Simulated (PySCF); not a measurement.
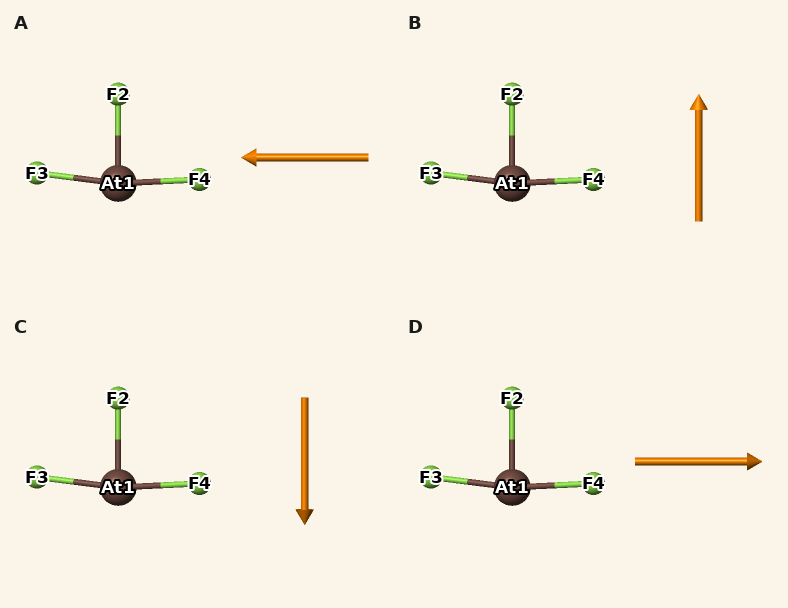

The same molecule four times, each with an arrow. The computed structure is the end point of a PBE0/def2-TZVP with core potentials optimisation. Level of theory: RKS-based PBE0, At def2-TZVP with ECP60, F def2-TZVP; scalar-relativistic core potentials; density fitting (PySCF 2.14.0).

Question: Which arrow points along the dipole moment, from the negative to the positive end?

Answer: C. The dipole moment is 2.79 D; it points from the side of F2 to the side of At1 (the outermost atoms at the two ends).

Cost: the PySCF run behind this (4 atoms in its input) took 40 s (wall time) on 4 threads (processor not recorded).
